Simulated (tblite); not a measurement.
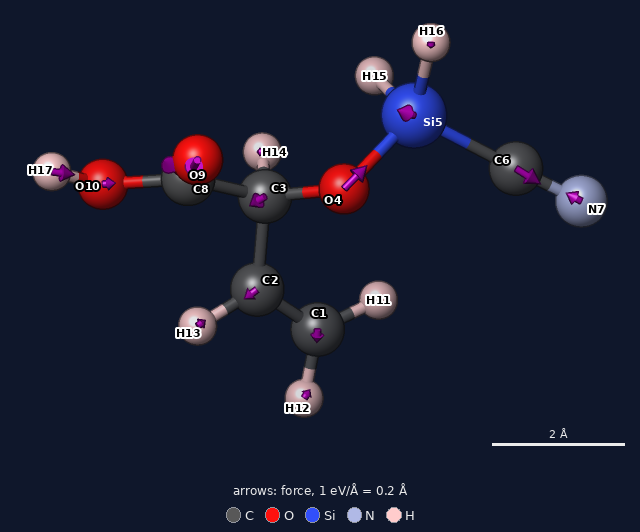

Starting geometry of C$_{5}$H$_{7}$NO$_{3}$Si with the computed forces as purple arrows. A ball-and-stick model, seen at a tilt.

Computed with GFN2-xTB geometry optimisation, gas phase (tblite 0.8.0). 

### What follows when this structure is relaxed?

It isn't relaxed: the largest force vector, on C8, is 5.17 eV/Å. The final displacements have little in common with the starting forces (cosine between the two patterns 0.14). After 201 geometry steps the energy has fallen by 1.207 eV. The largest move after the best rigid fit is that of H16, 2.18 Å. Largest moves by element: H 2.18 Å, O 1.57 Å, N 1.18 Å, C 0.80 Å, Si 0.40 Å. Some distances before and after: Si5–O9 3.990 → 2.541 Å, C8–O10 1.396 → 1.325 Å, O4–Si5 1.691 → 1.631 Å, C8–O9 1.255 → 1.203 Å. Bond angles that change, for instance: O4–Si5–C6 111.1° → 96.6°, C3–O4–Si5 114.9° → 129.0°, H15–Si5–H16 107.0° → 116.2°. Among other motions, groups turn about C3–O4 by about 140°, O4–Si5 by about 70°, C2–C3 by about 60°. Cost: 2.9 s on 1 thread of Arm Neoverse N1 (shared host).
